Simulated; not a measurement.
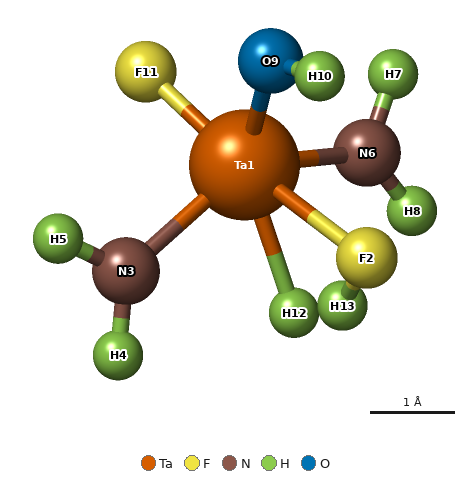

**Figure 1.** The starting structure (ball-and-stick view, seen at a tilt; atoms are numbered from 1 in the order of the input). Sticks mark near contacts. Bond lengths as drawn: F–H 1.08 Å, F–Ta 1.89 to 2.30 Å, H–N 1.01 to 1.02 Å, H–O 0.97 Å, H–Ta 1.91 Å, N–Ta 1.98 Å and O–Ta 1.90 Å.

# Molecular dynamics of TaN2H7OF2 (part 1 of 3)

The run: molecular dynamics of TaN2H7OF2. Method and program: RKS PBE0-D4/def2-SVP.

It belongs to a series of runs on one base structure; here: dynamics from the highest image of the converged band. Figures and captions count atoms from 1; the log counts them from 0 in places.

The input:
```yaml
crystal:
  periodic: [false, false, false]
  atoms:
    - { symbol: Ta, position_ang: [-0.377243, -0.059117, 0.181114] }
    - { symbol: F, position_ang: [1.674001, 0.980717, 0.292922] }
    - { symbol: "N", position_ang: [-0.136702, -0.617095, 2.066457] }
    - { symbol: H, position_ang: [0.54992, -1.203645, 2.523998] }
    - { symbol: H, position_ang: [-0.809244, -0.264546, 2.748693] }
    - { symbol: "N", position_ang: [0.087203, -0.662971, -1.647284] }
    - { symbol: H, position_ang: [-0.497631, -0.329165, -2.414449] }
    - { symbol: H, position_ang: [0.823304, -1.259003, -2.005128] }
    - { symbol: O, position_ang: [-0.807441, 1.79058, 0.132594] }
    - { symbol: H, position_ang: [-0.142846, 2.489891, 0.162517] }
    - { symbol: F, position_ang: [-2.161197, -0.660137, 0.080794] }
    - { symbol: H, position_ang: [1.227892, -1.082956, 0.291026] }
    - { symbol: H, position_ang: [1.729185, -0.099253, 0.306446] }
basis:
  gaussian: { orbitals: def2-SVP }
hamiltonian:
  xc: pbe0
  dispersion: d4
md:
  timestep: 0.5
  n_steps: 200
  ensemble: nve
  temperature: 300.0
  initial_velocities: maxwell_boltzmann
  seed: 6493
```

Hardware: 4 threads of Arm Neoverse V2, 24 GiB of memory available, shared host.

Launch command:
```bash
dft run input.yaml --threads 4 --pin off --max-ram 5120MiB --backend cpu --events-out ev --progress --plain --runs-dir out
```

The program's output:
```
Engine: dft, aarch64-unknown-linux-gnu
Functional definition: PBE0
  parameter a = 0.25
  parameter kappa = 0.804
  parameter beta = 0.06672455060314922
  exchange = (1 - a)*pbe_x(kappa = kappa, mu = beta*pi^2/3) + a*exact_x
  correlation = pbe_c(beta = beta)
1473 factors; integrals over basis functions are off by at most 3.7e-4 eV
mean field evaluation 1: about -12095.5124 eV, gradient 9.4e1 eV
mean field evaluation 2: about -12036.0709 eV, gradient 1.9e2 eV
mean field evaluation 4: about -12111.8652 eV, gradient 6.7e0 eV
mean field evaluation 8: about -12112.0383 eV, gradient 6.7e-1 eV
mean field evaluation 16: about -12112.0394 eV, gradient 1.7e-4 eV
mean field -12112.03937031 eV, -445.1092370236 hartree, gradient 2.5e-5 eV, S^2 0.000000; 0 other end points of the search recorded, 0 dependent functions left out
the calculation of the forces begins
reference -12112.03942215 eV, -445.1092389287 hartree; 30, 30 occupied and 107, 107 virtual orbitals, 1473 factors
md step     0: t =     0.00 fs  T =   300.0 K  F+E_penalty+E_count = -12112.24779242 eV  E_kin = 0.426558 eV  conserved = -12111.82123442 eV  (30 SCF iters)
these checks for a lower state are left out or cut short: starts, cluster_reference, orbital_swaps, neighbouring_geometries, increment
1473 factors; integrals over basis functions are off by at most 3.7e-4 eV
mean field -12112.03018612 eV, -445.1088995109 hartree, gradient 2.0e-5 eV, S^2 0.000000; 0 other end points of the search recorded, 0 dependent functions left out
the calculation of the forces begins
reference -12112.03023791 eV, -445.1089014143 hartree; 30, 30 occupied and 107, 107 virtual orbitals, 1473 factors
md step     1: t =     0.50 fs  T =   293.7 K  F+E_penalty+E_count = -12112.23867419 eV  E_kin = 0.417619 eV  conserved = -12111.82105533 eV  (33 SCF iters, 3 dispersion substeps)
[... from here on the SCF iterations and repeated set-up lines of each step are left out, up to the last step ...]
md step     2: t =     1.00 fs  T =   277.5 K  F+E_penalty+E_count = -12112.21507506 eV  E_kin = 0.394565 eV  conserved = -12111.82050957 eV  (33 SCF iters, 3 dispersion substeps)
md step     3: t =     1.50 fs  T =   257.2 K  F+E_penalty+E_count = -12112.18554254 eV  E_kin = 0.365701 eV  conserved = -12111.81984142 eV  (34 SCF iters, 3 dispersion substeps)
md step     4: t =     2.00 fs  T =   239.8 K  F+E_penalty+E_count = -12112.16036691 eV  E_kin = 0.340959 eV  conserved = -12111.81940802 eV  (34 SCF iters, 3 dispersion substeps)
md step     5: t =     2.50 fs  T =   229.8 K  F+E_penalty+E_count = -12112.14617255 eV  E_kin = 0.326724 eV  conserved = -12111.81944901 eV  (33 SCF iters, 3 dispersion substeps)
md step     6: t =     3.00 fs  T =   226.8 K  F+E_penalty+E_count = -12112.14234428 eV  E_kin = 0.322438 eV  conserved = -12111.81990651 eV  (33 SCF iters, 3 dispersion substeps)
md step     7: t =     3.50 fs  T =   226.0 K  F+E_penalty+E_count = -12112.14186634 eV  E_kin = 0.321388 eV  conserved = -12111.82047841 eV  (33 SCF iters, 3 dispersion substeps)
md step     8: t =     4.00 fs  T =   221.5 K  F+E_penalty+E_count = -12112.13584579 eV  E_kin = 0.315005 eV  conserved = -12111.82084075 eV  (34 SCF iters, 3 dispersion substeps)
md step     9: t =     4.50 fs  T =   209.3 K  F+E_penalty+E_count = -12112.11848217 eV  E_kin = 0.297651 eV  conserved = -12111.82083115 eV  (34 SCF iters, 3 dispersion substeps)
md step    10: t =     5.00 fs  T =   189.3 K  F+E_penalty+E_count = -12112.08968927 eV  E_kin = 0.269206 eV  conserved = -12111.82048369 eV  (34 SCF iters, 3 dispersion substeps)
md step    11: t =     5.50 fs  T =   165.1 K  F+E_penalty+E_count = -12112.05469720 eV  E_kin = 0.234734 eV  conserved = -12111.81996324 eV  (34 SCF iters, 3 dispersion substeps)
md step    12: t =     6.00 fs  T =   142.1 K  F+E_penalty+E_count = -12112.02153663 eV  E_kin = 0.202058 eV  conserved = -12111.81947874 eV  (34 SCF iters, 3 dispersion substeps)
md step    13: t =     6.50 fs  T =   125.6 K  F+E_penalty+E_count = -12111.99775397 eV  E_kin = 0.178546 eV  conserved = -12111.81920828 eV  (33 SCF iters, 3 dispersion substeps)
md step    14: t =     7.00 fs  T =   118.4 K  F+E_penalty+E_count = -12111.98759081 eV  E_kin = 0.168350 eV  conserved = -12111.81924052 eV  (34 SCF iters, 3 dispersion substeps)
md step    15: t =     7.50 fs  T =   120.3 K  F+E_penalty+E_count = -12111.99055929 eV  E_kin = 0.171008 eV  conserved = -12111.81955157 eV  (34 SCF iters, 3 dispersion substeps)
md step    16: t =     8.00 fs  T =   127.9 K  F+E_penalty+E_count = -12112.00180723 eV  E_kin = 0.181787 eV  conserved = -12111.82002023 eV  (34 SCF iters, 3 dispersion substeps)
md step    17: t =     8.50 fs  T =   136.1 K  F+E_penalty+E_count = -12112.01404414 eV  E_kin = 0.193575 eV  conserved = -12111.82046922 eV  (32 SCF iters, 3 dispersion substeps)
md step    18: t =     9.00 fs  T =   140.4 K  F+E_penalty+E_count = -12112.02037036 eV  E_kin = 0.199656 eV  conserved = -12111.82071463 eV  (34 SCF iters, 3 dispersion substeps)
md step    19: t =     9.50 fs  T =   138.2 K  F+E_penalty+E_count = -12112.01717562 eV  E_kin = 0.196549 eV  conserved = -12111.82062621 eV  (34 SCF iters, 3 dispersion substeps)
md step    20: t =    10.00 fs  T =   130.7 K  F+E_penalty+E_count = -12112.00609227 eV  E_kin = 0.185885 eV  conserved = -12111.82020704 eV  (34 SCF iters, 3 dispersion substeps)
md step    21: t =    10.50 fs  T =   122.5 K  F+E_penalty+E_count = -12111.99380180 eV  E_kin = 0.174154 eV  conserved = -12111.81964746 eV  (34 SCF iters, 3 dispersion substeps)
md step    22: t =    11.00 fs  T =   119.4 K  F+E_penalty+E_count = -12111.98899896 eV  E_kin = 0.169734 eV  conserved = -12111.81926480 eV  (34 SCF iters, 3 dispersion substeps)
md step    23: t =    11.50 fs  T =   125.4 K  F+E_penalty+E_count = -12111.99755350 eV  E_kin = 0.178247 eV  conserved = -12111.81930650 eV  (34 SCF iters, 3 dispersion substeps)
md step    24: t =    12.00 fs  T =   140.0 K  F+E_penalty+E_count = -12112.01881633 eV  E_kin = 0.199055 eV  conserved = -12111.81976164 eV  (34 SCF iters, 3 dispersion substeps)
md step    25: t =    12.50 fs  T =   158.5 K  F+E_penalty+E_count = -12112.04578659 eV  E_kin = 0.225418 eV  conserved = -12111.82036894 eV  (34 SCF iters, 3 dispersion substeps)
md step    26: t =    13.00 fs  T =   174.6 K  F+E_penalty+E_count = -12112.06902595 eV  E_kin = 0.248216 eV  conserved = -12111.82080991 eV  (34 SCF iters, 3 dispersion substeps)
md step    27: t =    13.50 fs  T =   183.3 K  F+E_penalty+E_count = -12112.08151794 eV  E_kin = 0.260616 eV  conserved = -12111.82090209 eV  (34 SCF iters, 3 dispersion substeps)
md step    28: t =    14.00 fs  T =   183.5 K  F+E_penalty+E_count = -12112.08157600 eV  E_kin = 0.260918 eV  conserved = -12111.82065830 eV  (34 SCF iters, 3 dispersion substeps)
md step    29: t =    14.50 fs  T =   177.6 K  F+E_penalty+E_count = -12112.07276474 eV  E_kin = 0.252530 eV  conserved = -12111.82023491 eV  (34 SCF iters, 3 dispersion substeps)
md step    30: t =    15.00 fs  T =   170.0 K  F+E_penalty+E_count = -12112.06154806 eV  E_kin = 0.241714 eV  conserved = -12111.81983360 eV  (34 SCF iters, 3 dispersion substeps)
md step    31: t =    15.50 fs  T =   165.0 K  F+E_penalty+E_count = -12112.05415591 eV  E_kin = 0.234544 eV  conserved = -12111.81961200 eV  (34 SCF iters, 3 dispersion substeps)
md step    32: t =    16.00 fs  T =   164.9 K  F+E_penalty+E_count = -12112.05408875 eV  E_kin = 0.234457 eV  conserved = -12111.81963182 eV  (33 SCF iters, 3 dispersion substeps)
md step    33: t =    16.50 fs  T =   169.7 K  F+E_penalty+E_count = -12112.06108971 eV  E_kin = 0.241230 eV  conserved = -12111.81985966 eV  (33 SCF iters, 3 dispersion substeps)
md step    34: t =    17.00 fs  T =   176.8 K  F+E_penalty+E_count = -12112.07162753 eV  E_kin = 0.251428 eV  conserved = -12111.82019962 eV  (33 SCF iters, 3 dispersion substeps)
md step    35: t =    17.50 fs  T =   182.8 K  F+E_penalty+E_count = -12112.08041925 eV  E_kin = 0.259894 eV  conserved = -12111.82052537 eV  (33 SCF iters, 3 dispersion substeps)
md step    36: t =    18.00 fs  T =   184.1 K  F+E_penalty+E_count = -12112.08246970 eV  E_kin = 0.261765 eV  conserved = -12111.82070423 eV  (32 SCF iters, 3 dispersion substeps)
md step    37: t =    18.50 fs  T =   179.0 K  F+E_penalty+E_count = -12112.07520044 eV  E_kin = 0.254575 eV  conserved = -12111.82062553 eV  (33 SCF iters, 3 dispersion substeps)
md step    38: t =    19.00 fs  T =   168.7 K  F+E_penalty+E_count = -12112.06010255 eV  E_kin = 0.239834 eV  conserved = -12111.82026815 eV  (33 SCF iters, 3 dispersion substeps)
md step    39: t =    19.50 fs  T =   157.0 K  F+E_penalty+E_count = -12112.04293815 eV  E_kin = 0.223179 eV  conserved = -12111.81975926 eV  (33 SCF iters, 3 dispersion substeps)
md step    40: t =    20.00 fs  T =   149.3 K  F+E_penalty+E_count = -12112.03166825 eV  E_kin = 0.212315 eV  conserved = -12111.81935338 eV  (33 SCF iters, 3 dispersion substeps)
md step    41: t =    20.50 fs  T =   150.0 K  F+E_penalty+E_count = -12112.03255915 eV  E_kin = 0.213276 eV  conserved = -12111.81928358 eV  (33 SCF iters, 3 dispersion substeps)
md step    42: t =    21.00 fs  T =   159.7 K  F+E_penalty+E_count = -12112.04672219 eV  E_kin = 0.227140 eV  conserved = -12111.81958266 eV  (33 SCF iters, 3 dispersion substeps)
md step    43: t =    21.50 fs  T =   175.5 K  F+E_penalty+E_count = -12112.06963908 eV  E_kin = 0.249583 eV  conserved = -12111.82005592 eV  (33 SCF iters, 3 dispersion substeps)
md step    44: t =    22.00 fs  T =   192.5 K  F+E_penalty+E_count = -12112.09407362 eV  E_kin = 0.273644 eV  conserved = -12111.82042939 eV  (34 SCF iters, 3 dispersion substeps)
md step    45: t =    22.50 fs  T =   206.5 K  F+E_penalty+E_count = -12112.11421129 eV  E_kin = 0.293680 eV  conserved = -12111.82053133 eV  (34 SCF iters, 3 dispersion substeps)
md step    46: t =    23.00 fs  T =   216.6 K  F+E_penalty+E_count = -12112.12834548 eV  E_kin = 0.307983 eV  conserved = -12111.82036287 eV  (34 SCF iters, 3 dispersion substeps)
md step    47: t =    23.50 fs  T =   224.3 K  F+E_penalty+E_count = -12112.13895655 eV  E_kin = 0.318903 eV  conserved = -12111.82005312 eV  (33 SCF iters, 3 dispersion substeps)
md step    48: t =    24.00 fs  T =   232.8 K  F+E_penalty+E_count = -12112.15079060 eV  E_kin = 0.331028 eV  conserved = -12111.81976214 eV  (33 SCF iters, 3 dispersion substeps)
md step    49: t =    24.50 fs  T =   245.3 K  F+E_penalty+E_count = -12112.16837563 eV  E_kin = 0.348771 eV  conserved = -12111.81960431 eV  (33 SCF iters, 3 dispersion substeps)
md step    50: t =    25.00 fs  T =   263.4 K  F+E_penalty+E_count = -12112.19419092 eV  E_kin = 0.374570 eV  conserved = -12111.81962082 eV  (33 SCF iters, 3 dispersion substeps)
md step    51: t =    25.50 fs  T =   287.1 K  F+E_penalty+E_count = -12112.22795668 eV  E_kin = 0.408163 eV  conserved = -12111.81979418 eV  (33 SCF iters, 3 dispersion substeps)
md step    52: t =    26.00 fs  T =   314.2 K  F+E_penalty+E_count = -12112.26686600 eV  E_kin = 0.446792 eV  conserved = -12111.82007446 eV  (33 SCF iters, 3 dispersion substeps)
md step    53: t =    26.50 fs  T =   341.8 K  F+E_penalty+E_count = -12112.30641369 eV  E_kin = 0.486029 eV  conserved = -12111.82038440 eV  (33 SCF iters, 3 dispersion substeps)
md step    54: t =    27.00 fs  T =   366.5 K  F+E_penalty+E_count = -12112.34168062 eV  E_kin = 0.521059 eV  conserved = -12111.82062127 eV  (33 SCF iters, 3 dispersion substeps)
md step    55: t =    27.50 fs  T =   385.6 K  F+E_penalty+E_count = -12112.36898895 eV  E_kin = 0.548312 eV  conserved = -12111.82067696 eV  (33 SCF iters, 3 dispersion substeps)
md step    56: t =    28.00 fs  T =   398.8 K  F+E_penalty+E_count = -12112.38755329 eV  E_kin = 0.567059 eV  conserved = -12111.82049457 eV  (31 SCF iters, 3 dispersion substeps)
md step    57: t =    28.50 fs  T =   408.0 K  F+E_penalty+E_count = -12112.40026207 eV  E_kin = 0.580127 eV  conserved = -12111.82013474 eV  (33 SCF iters, 3 dispersion substeps)
md step    58: t =    29.00 fs  T =   417.0 K  F+E_penalty+E_count = -12112.41265830 eV  E_kin = 0.592877 eV  conserved = -12111.81978139 eV  (33 SCF iters, 3 dispersion substeps)
md step    59: t =    29.50 fs  T =   429.4 K  F+E_penalty+E_count = -12112.43012798 eV  E_kin = 0.610490 eV  conserved = -12111.81963832 eV  (33 SCF iters, 3 dispersion substeps)
md step    60: t =    30.00 fs  T =   446.7 K  F+E_penalty+E_count = -12112.45486554 eV  E_kin = 0.635087 eV  conserved = -12111.81977877 eV  (33 SCF iters, 3 dispersion substeps)
md step    61: t =    30.50 fs  T =   467.5 K  F+E_penalty+E_count = -12112.48478411 eV  E_kin = 0.664690 eV  conserved = -12111.82009441 eV  (33 SCF iters, 3 dispersion substeps)
md step    62: t =    31.00 fs  T =   488.6 K  F+E_penalty+E_count = -12112.51510290 eV  E_kin = 0.694709 eV  conserved = -12111.82039363 eV  (33 SCF iters, 3 dispersion substeps)
md step    63: t =    31.50 fs  T =   506.9 K  F+E_penalty+E_count = -12112.54121670 eV  E_kin = 0.720679 eV  conserved = -12111.82053734 eV  (32 SCF iters, 3 dispersion substeps)
md step    64: t =    32.00 fs  T =   520.7 K  F+E_penalty+E_count = -12112.56085973 eV  E_kin = 0.740367 eV  conserved = -12111.82049223 eV  (33 SCF iters, 3 dispersion substeps)
md step    65: t =    32.50 fs  T =   530.6 K  F+E_penalty+E_count = -12112.57470143 eV  E_kin = 0.754400 eV  conserved = -12111.82030128 eV  (33 SCF iters, 3 dispersion substeps)
md step    66: t =    33.00 fs  T =   538.5 K  F+E_penalty+E_count = -12112.58571859 eV  E_kin = 0.765675 eV  conserved = -12111.82004328 eV  (33 SCF iters, 3 dispersion substeps)
md step    67: t =    33.50 fs  T =   547.3 K  F+E_penalty+E_count = -12112.59794152 eV  E_kin = 0.778129 eV  conserved = -12111.81981296 eV  (33 SCF iters, 3 dispersion substeps)
md step    68: t =    34.00 fs  T =   559.3 K  F+E_penalty+E_count = -12112.61493645 eV  E_kin = 0.795237 eV  conserved = -12111.81969959 eV  (33 SCF iters, 3 dispersion substeps)
md step    69: t =    34.50 fs  T =   575.8 K  F+E_penalty+E_count = -12112.63841552 eV  E_kin = 0.818666 eV  conserved = -12111.81974943 eV  (33 SCF iters, 3 dispersion substeps)
md step    70: t =    35.00 fs  T =   596.1 K  F+E_penalty+E_count = -12112.66756107 eV  E_kin = 0.847627 eV  conserved = -12111.81993409 eV  (32 SCF iters, 3 dispersion substeps)
md step    71: t =    35.50 fs  T =   618.4 K  F+E_penalty+E_count = -12112.69945779 eV  E_kin = 0.879285 eV  conserved = -12111.82017277 eV  (34 SCF iters, 3 dispersion substeps)
md step    72: t =    36.00 fs  T =   640.0 K  F+E_penalty+E_count = -12112.73037306 eV  E_kin = 0.910005 eV  conserved = -12111.82036782 eV  (34 SCF iters, 3 dispersion substeps)
md step    73: t =    36.50 fs  T =   658.9 K  F+E_penalty+E_count = -12112.75729911 eV  E_kin = 0.936861 eV  conserved = -12111.82043828 eV  (34 SCF iters, 3 dispersion substeps)
md step    74: t =    37.00 fs  T =   674.4 K  F+E_penalty+E_count = -12112.77920943 eV  E_kin = 0.958861 eV  conserved = -12111.82034833 eV  (34 SCF iters, 3 dispersion substeps)
md step    75: t =    37.50 fs  T =   687.4 K  F+E_penalty+E_count = -12112.79756909 eV  E_kin = 0.977431 eV  conserved = -12111.82013798 eV  (32 SCF iters, 3 dispersion substeps)
md step    76: t =    38.00 fs  T =   700.3 K  F+E_penalty+E_count = -12112.81566496 eV  E_kin = 0.995737 eV  conserved = -12111.81992805 eV  (34 SCF iters, 3 dispersion substeps)
md step    77: t =    38.50 fs  T =   715.2 K  F+E_penalty+E_count = -12112.83675544 eV  E_kin = 1.016898 eV  conserved = -12111.81985719 eV  (34 SCF iters, 3 dispersion substeps)
md step    78: t =    39.00 fs  T =   732.9 K  F+E_penalty+E_count = -12112.86201887 eV  E_kin = 1.042047 eV  conserved = -12111.81997203 eV  (32 SCF iters, 3 dispersion substeps)
md step    79: t =    39.50 fs  T =   752.3 K  F+E_penalty+E_count = -12112.88986559 eV  E_kin = 1.069683 eV  conserved = -12111.82018281 eV  (33 SCF iters, 3 dispersion substeps)
md step    80: t =    40.00 fs  T =   771.4 K  F+E_penalty+E_count = -12112.91723635 eV  E_kin = 1.096892 eV  conserved = -12111.82034412 eV  (33 SCF iters, 3 dispersion substeps)
md step    81: t =    40.50 fs  T =   788.6 K  F+E_penalty+E_count = -12112.94172826 eV  E_kin = 1.121347 eV  conserved = -12111.82038079 eV  (33 SCF iters, 3 dispersion substeps)
md step    82: t =    41.00 fs  T =   803.5 K  F+E_penalty+E_count = -12112.96274038 eV  E_kin = 1.142409 eV  conserved = -12111.82033099 eV  (33 SCF iters, 3 dispersion substeps)
md step    83: t =    41.50 fs  T =   816.3 K  F+E_penalty+E_count = -12112.98097021 eV  E_kin = 1.160687 eV  conserved = -12111.82028330 eV  (33 SCF iters, 3 dispersion substeps)
md step    84: t =    42.00 fs  T =   827.7 K  F+E_penalty+E_count = -12112.99713269 eV  E_kin = 1.176848 eV  conserved = -12111.82028472 eV  (33 SCF iters, 3 dispersion substeps)
md step    85: t =    42.50 fs  T =   837.6 K  F+E_penalty+E_count = -12113.01125571 eV  E_kin = 1.190951 eV  conserved = -12111.82030460 eV  (33 SCF iters, 3 dispersion substeps)
md step    86: t =    43.00 fs  T =   845.9 K  F+E_penalty+E_count = -12113.02309722 eV  E_kin = 1.202814 eV  conserved = -12111.82028355 eV  (33 SCF iters, 3 dispersion substeps)
md step    87: t =    43.50 fs  T =   853.0 K  F+E_penalty+E_count = -12113.03299794 eV  E_kin = 1.212790 eV  conserved = -12111.82020784 eV  (32 SCF iters, 3 dispersion substeps)
md step    88: t =    44.00 fs  T =   859.4 K  F+E_penalty+E_count = -12113.04208609 eV  E_kin = 1.221956 eV  conserved = -12111.82013043 eV  (33 SCF iters, 3 dispersion substeps)
md step    89: t =    44.50 fs  T =   866.0 K  F+E_penalty+E_count = -12113.05150044 eV  E_kin = 1.231373 eV  conserved = -12111.82012724 eV  (33 SCF iters, 3 dispersion substeps)
md step    90: t =    45.00 fs  T =   872.8 K  F+E_penalty+E_count = -12113.06127470 eV  E_kin = 1.241042 eV  conserved = -12111.82023242 eV  (33 SCF iters, 3 dispersion substeps)
md step    91: t =    45.50 fs  T =   878.7 K  F+E_penalty+E_count = -12113.06982930 eV  E_kin = 1.249419 eV  conserved = -12111.82041023 eV  (33 SCF iters, 3 dispersion substeps)
md step    92: t =    46.00 fs  T =   881.9 K  F+E_penalty+E_count = -12113.07451687 eV  E_kin = 1.253941 eV  conserved = -12111.82057577 eV  (33 SCF iters, 3 dispersion substeps)
md step    93: t =    46.50 fs  T =   880.7 K  F+E_penalty+E_count = -12113.07290255 eV  E_kin = 1.252252 eV  conserved = -12111.82065054 eV  (33 SCF iters, 3 dispersion substeps)
md step    94: t =    47.00 fs  T =   874.5 K  F+E_penalty+E_count = -12113.06395757 eV  E_kin = 1.243350 eV  conserved = -12111.82060795 eV  (34 SCF iters, 3 dispersion substeps)
md step    95: t =    47.50 fs  T =   863.7 K  F+E_penalty+E_count = -12113.04848605 eV  E_kin = 1.228010 eV  conserved = -12111.82047631 eV  (32 SCF iters, 3 dispersion substeps)
md step    96: t =    48.00 fs  T =   849.9 K  F+E_penalty+E_count = -12113.02873408 eV  E_kin = 1.208431 eV  conserved = -12111.82030320 eV  (33 SCF iters, 3 dispersion substeps)
md step    97: t =    48.50 fs  T =   835.2 K  F+E_penalty+E_count = -12113.00762561 eV  E_kin = 1.187483 eV  conserved = -12111.82014266 eV  (32 SCF iters, 3 dispersion substeps)
md step    98: t =    49.00 fs  T =   821.3 K  F+E_penalty+E_count = -12112.98783520 eV  E_kin = 1.167770 eV  conserved = -12111.82006543 eV  (33 SCF iters, 3 dispersion substeps)
md step    99: t =    49.50 fs  T =   809.1 K  F+E_penalty+E_count = -12112.97062284 eV  E_kin = 1.150485 eV  conserved = -12111.82013831 eV  (33 SCF iters, 3 dispersion substeps)
```

The PBE0-D4/def2-SVP dynamics run behind this (13 atoms in its input) needed 8 min of wall time on 4 threads of Arm Neoverse V2. The machine was shared with other jobs. The program was a development build.
